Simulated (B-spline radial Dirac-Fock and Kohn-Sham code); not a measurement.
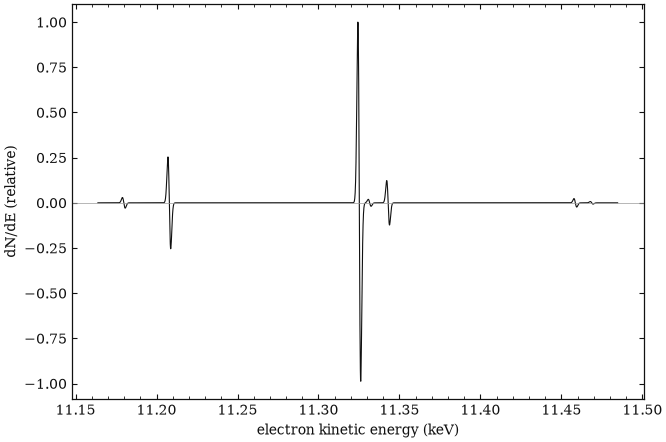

The Auger multiplet of an L2 hole with both final holes in M45, broadened by 2.0 eV full width and differentiated. Kinetic energies count from the vacuum level; very weak lines are left out. Lines are named by their largest jj component, which in light atoms can differ from the customary names. System: neutral Rn, configuration [Rn]. Method: Dirac–Fock ΔSCF energies in intermediate coupling of the two holes, Coulomb rates, valence shells as spectators (computed with a radial B-spline solver).

How wide is the L2 level from this decay?

Answer. 0.756 eV from this multiplet.

Which line is strongest?

Answer. L2-M4M5 J=4 at 11.33 keV, 68 % of the multiplet.
